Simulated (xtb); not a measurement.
**C3H7NSSi (SMILES C=N/C=C\S[SiH3]): GFN0-xTB**

What is the energy change on altering one bond length of C3H7NSSi at GFN0-xTB? 

The calculation is run with xtb 6.7.1.

15 further runs of the same task are left out: 15 set aside as unsound or not needed.

## (1) Starting point

C3H7NSSi: 13 atoms, total charge 0, spin state singlet. SMILES: `C=N/C=C\S[SiH3]`. The coordinates come from a GFN2-xTB relaxation. This is one conformer, not always the lowest.

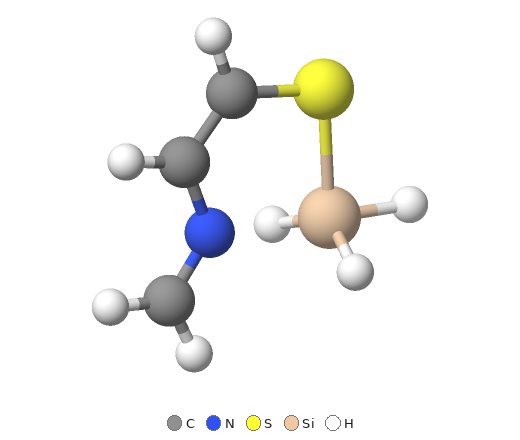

Viewed from a chosen angle; carbon grey, nitrogen blue, sulfur yellow, silicon light orange, hydrogen white.

## (2) Energy and forces at GFN0-xTB

Contents of mol.coord:

```
$coord
     -1.426969991227     -3.377809858724      0.135228801478  c
     -0.233702429832     -1.286979079915      0.102593231306  n
      2.284735576456     -1.084816179103      0.528802061454  c
      3.384537283727      1.217210391394      0.439077865057  c
      1.786093543951      3.932274400950     -0.183586893007  s
     -2.062995112993      2.417110891486     -0.633171635317  si
     -3.429210409313     -3.358081117982     -0.223762470417  h
     -0.506824546625     -5.170895389336      0.512512622260  h
      3.381910564414     -2.770451882269      0.932031821927  h
      5.384906872950      1.437571354787      0.761786395359  h
     -2.272131103205      1.258689879829     -3.125342448474  h
     -3.071768712840      1.855200828329      1.870696582551  h
     -3.218581535463      4.930956863292     -1.116865934176  h
$end
```

Run with:

```bash
$ xtb mol.coord --grad -u 0 --json --gfn 0 > xtb.out
```

What it wrote:

```text
* xtb version 6.7.1
[...]
          :  # basis functions                  50          :
[...]
          :  # electrons                        34          :
[...]
 Zeroth order Hamiltonian       ...        0 min,  0.001 sec ( 14.168%)
[...]
         ::                     SUMMARY                     ::
         :::::::::::::::::::::::::::::::::::::::::::::::::::::
         :: total energy             -18.271602123557 Eh    ::
         :: gradient norm              0.055098520578 Eh/a0 ::
         :: HOMO-LUMO gap              2.415081883315 eV    ::
         ::.................................................::
         :: H0 energy                -18.403146465661 Eh    ::
         :: repulsion energy           0.235937837421 Eh    ::
         :: electrostat energy        -0.077486810278 Eh    ::
         :: -> Gsolv                   0.000000000000 Eh    ::
         ::    -> Gsasa                0.000000000000 Eh    ::
         ::    -> Gshift               0.000000000000 Eh    ::
         :: dispersion energy         -0.004687026320 Eh    ::
         :: short-range corr.         -0.022219658720 Eh    ::
         :: add. restraining           0.000000000000 Eh    ::
         :: total charge               0.000000000000 e     ::
         :::::::::::::::::::::::::::::::::::::::::::::::::::::
[...]
        17        2.0000           -0.3936889             -10.7128 (HOMO)
        18                         -0.3049363              -8.2977 (LUMO)
[...]
     #   Z          covCN         q      C6AA      α(0)
     1   6 c        2.807     0.060    28.131     8.662
     2   7 n        2.409    -0.678    37.322     9.139
     3   6 c        2.928     0.254    23.985     8.006
     4   6 c        2.900    -0.202    35.129     9.687
     5  16 s        1.910    -0.062   141.034    20.023
     6  14 si       4.197     0.522   136.199    21.538
     7   1 h        0.926     0.083     1.951     2.184
     8   1 h        0.925     0.077     2.006     2.215
     9   1 h        0.925     0.038     2.471     2.458
    10   1 h        0.926     0.109     1.707     2.043
    11   1 h        0.920    -0.051     4.120     3.174
    12   1 h        0.919    -0.051     4.114     3.172
    13   1 h        0.911    -0.099     5.550     3.685
[...]
     #   Z sym  total        # sym  WBO       # sym  WBO       # sym  WBO
 ---------------------------------------------------------------------------
     1   6 c    3.942 --     2 n    1.757     7 h    0.975     8 h    0.966
                             4 c    0.133
     2   7 n    3.308 --     1 c    1.757     3 c    1.133     6 si   0.359
     3   6 c    3.945 --     4 c    1.686     2 n    1.133     9 h    0.956
                             5 s    0.109
     4   6 c    3.965 --     3 c    1.686     5 s    1.143    10 h    0.964
                             1 c    0.133
     5  16 s    2.285 --     4 c    1.143     6 si   0.914     3 c    0.109
     6  14 si   4.017 --     5 s    0.914    11 h    0.883    12 h    0.883
                            13 h    0.869     2 n    0.359
     7   1 h    0.994 --     1 c    0.975
     8   1 h    0.983 --     1 c    0.966
     9   1 h    0.979 --     3 c    0.956
[...]
          | TOTAL ENERGY              -18.271602123557 Eh   |
          | GRADIENT NORM               0.055098520578 Eh/α |
          | HOMO-LUMO GAP               2.415081883315 eV   |
           -------------------------------------------------
[...]
```

Standard error:

```text
normal termination of xtb
```

It took 0.034 s on 1 thread of Intel Xeon Platinum 8375C at 2.90GHz (Ice Lake), shared host.

## (3) The distorted shape, same level

Contents of in.coord:

```
$coord angs
    -0.4372900    -1.7905920     0.1285450  C
     0.1941600    -0.6841720     0.1112750  N
     1.5268600    -0.5771920     0.3368150  C
     2.1088500     0.6409880     0.2893350  C
     1.2629900     2.0777380    -0.0401650  S
    -0.7738600     1.2759480    -0.2780750  Si
    -1.8146600    -1.7770200    -0.1184100  H
     0.0496300    -2.7394520     0.3281950  H
     2.1074600    -1.4691920     0.5501950  H
     3.1674000     0.7575980     0.4601050  H
    -0.8845300     0.6629380    -1.5968750  H
    -1.3076800     0.9785980     1.0469150  H
    -1.3853700     2.6062180    -0.5340350  H
$end
```

Run with:

```bash
$ xtb in.coord --gfn 0 --json --grad > in.out
```

What it wrote, shortened:

```text
* xtb version 6.7.1
[...]
          :  # basis functions                  50          :
[...]
          :  # electrons                        34          :
[...]
 Zeroth order Hamiltonian       ...        0 min,  0.001 sec ( 15.230%)
[...]
         ::                     SUMMARY                     ::
         :::::::::::::::::::::::::::::::::::::::::::::::::::::
         :: total energy             -18.239363551806 Eh    ::
         :: gradient norm              0.111128868547 Eh/a0 ::
         :: HOMO-LUMO gap              2.430241010882 eV    ::
         ::.................................................::
         :: H0 energy                -18.352012977887 Eh    ::
         :: repulsion energy           0.216471191578 Eh    ::
         :: electrostat energy        -0.076031088401 Eh    ::
         :: -> Gsolv                   0.000000000000 Eh    ::
         ::    -> Gsasa                0.000000000000 Eh    ::
         ::    -> Gshift               0.000000000000 Eh    ::
         :: dispersion energy         -0.004736922825 Eh    ::
         :: short-range corr.         -0.023053754271 Eh    ::
         :: add. restraining           0.000000000000 Eh    ::
         :: total charge              -0.000000000000 e     ::
         :::::::::::::::::::::::::::::::::::::::::::::::::::::
[...]
        17        2.0000           -0.3932719             -10.7015 (HOMO)
        18                         -0.3039622              -8.2712 (LUMO)
[...]
          | TOTAL ENERGY              -18.239363551806 Eh   |
          | GRADIENT NORM               0.111128868547 Eh/α |
          | HOMO-LUMO GAP               2.430241010882 eV   |
           -------------------------------------------------
[...]
```

Standard error:

```text
normal termination of xtb
```

Wall time 0.034 s (1 thread of Intel Xeon Platinum 8375C at 2.90GHz (Ice Lake), shared host).

## (4) Outcome

At GFN0-xTB:

```
                                                         quantity          value
                                        first shape: total energy   -18.27160 Eh
                                       first shape: dipole moment         6.18 D
                                         first shape: HOMO energy      -10.71 eV
                                         first shape: LUMO energy       -8.30 eV
                                       first shape: HOMO–LUMO gap        2.42 eV
                                   first shape: dispersion energy  -12.31 kJ/mol
                            first shape: largest force on an atom     1.392 eV/Å
                      first shape: mean polarisability (D4 model)     96.0 bohr³
                                    distorted shape: total energy   -18.23936 Eh
                                   distorted shape: dipole moment         6.37 D
                                     distorted shape: HOMO energy      -10.70 eV
                                     distorted shape: LUMO energy       -8.27 eV
                                   distorted shape: HOMO–LUMO gap        2.43 eV
                               distorted shape: dispersion energy  -12.44 kJ/mol
                        distorted shape: largest force on an atom     3.800 eV/Å
                  distorted shape: mean polarisability (D4 model)     96.6 bohr³
energy change with the C1–H7 bond stretched from 1.076 to 1.399 Å       0.877 eV
```

What this shows: With the C1–H7 bond stretched from 1.076 to 1.399 Å the energy rises by 0.88 eV (84.6 kJ/mol). The first shape isn't relaxed at this level, so the change isn't measured from a minimum. The largest force (first shape) is 1.39 eV/Å: the shape isn't a stationary point for this species at this level.
